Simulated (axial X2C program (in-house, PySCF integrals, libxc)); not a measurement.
# Relativistic diatomic calculation, with input and output: AuAs⁺

- system: AuAs⁺, single determinant with M_S = 3/2 and |Λ| = 0 (not the lowest found).
- method: PBE0, spin-free X2C-1e, Au dyall-cv3z, As dyall-cv3z (cores contracted) (axial X2C program (in-house, PySCF integrals, libxc))

The input:
```
{"zs": [79, 33], "q": 1, "bas": ["dyall-cv3z", "dyall-cv3z"], "levels": ["PBE0", "HF", "PBE"], "cc": true, "r0": 2.45, "thr": -2.0, "nmax": 90, "npts": 10, "nst": 2, "ntry": 6}
```

The line is the task of a batch: nuclear charges, charge, bases, the levels to run, a first guess of the distance and further settings. This report covers PBE0 without spin-orbit coupling. The log is that of the reference distance 2.272 Å, started from orbitals converged before.

Launched within a batch (the task file carries these settings):
```bash
python <driver script> task.json out
```

The program's output:
```
spin-free X2C-1e  PBE0
basis functions 281  fitting functions 1441  grid points 5802
iter        total energy     max residual
   1     -21274.817477406     1.30e-05
   2     -21274.817477411     1.51e-05
   3     -21274.817477419     4.41e-06
   4     -21274.817477421     3.54e-06
converged
one-electron -30395.23972376  Coulomb 8966.76330870  exact exchange -111.62807957  xc functional -341.91588282  nuclear repulsion 607.20290003
```

The points of the curve:

```
R (Å)    E (hartree)  dipole (D; origin at the first atom, positive when the second is positive)  highest filled (eV)  lowest empty (eV)
2.136  −21274.803368                                                                        3.25               −12.79             −11.68
2.204  −21274.812194                                                                        3.44               −12.80             −11.62
2.272  −21274.817477                                                                        3.64               −12.81             −11.56
2.352  −21274.820394                                                                        3.89               −12.81             −11.49
2.431  −21274.820855                                                                        4.15               −12.82             −11.41
```

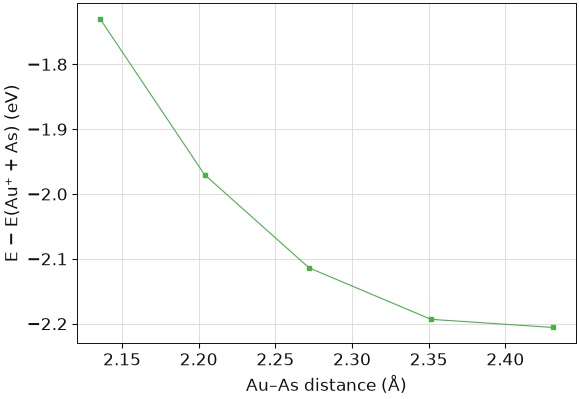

Fig. 1: Energy at 5 bond lengths, for one set of occupations held fixed; the line joins the points. The lowest point is at 2.43 Å, the end of the range, so no minimum is bracketed. The lowest point lies 2.21 eV below Au⁺ + As.

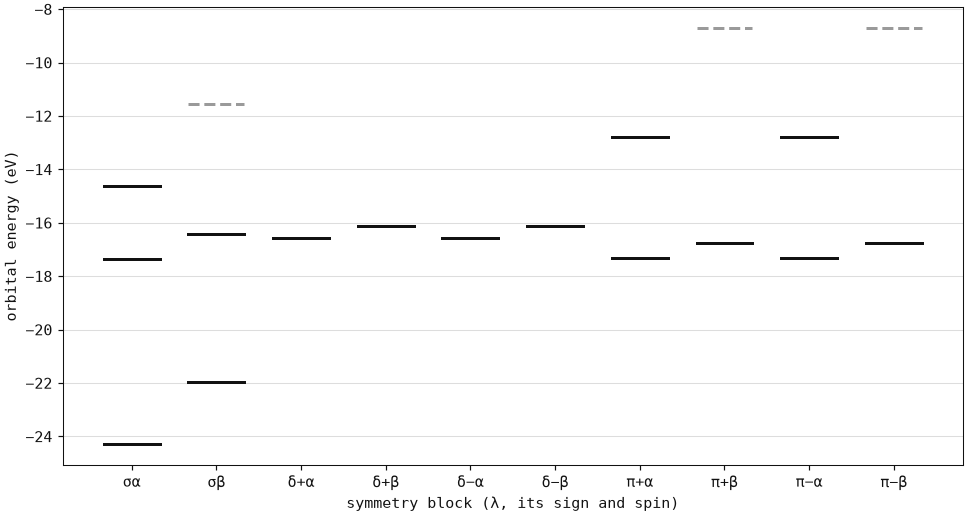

Fig. 2: Orbital energies near the frontier at 2.27 Å, filled (solid) and empty (dashed); a label such as π−α means λ = −1 and α spin. The highest filled orbital (π+α; 78 % As p, 11 % Au d) lies at −12.81 eV, the lowest empty one (σβ; 47 % Au s, 39 % As p) at −11.56 eV.

Key numbers:

- outcome: converged
- largest ⟨S²⟩ along the curve: 3.76
- hardware: 1 CPU thread, shared host
- wall time: 9.7 s

Notes:

Caveats: 5 of the 10 points asked for were kept.
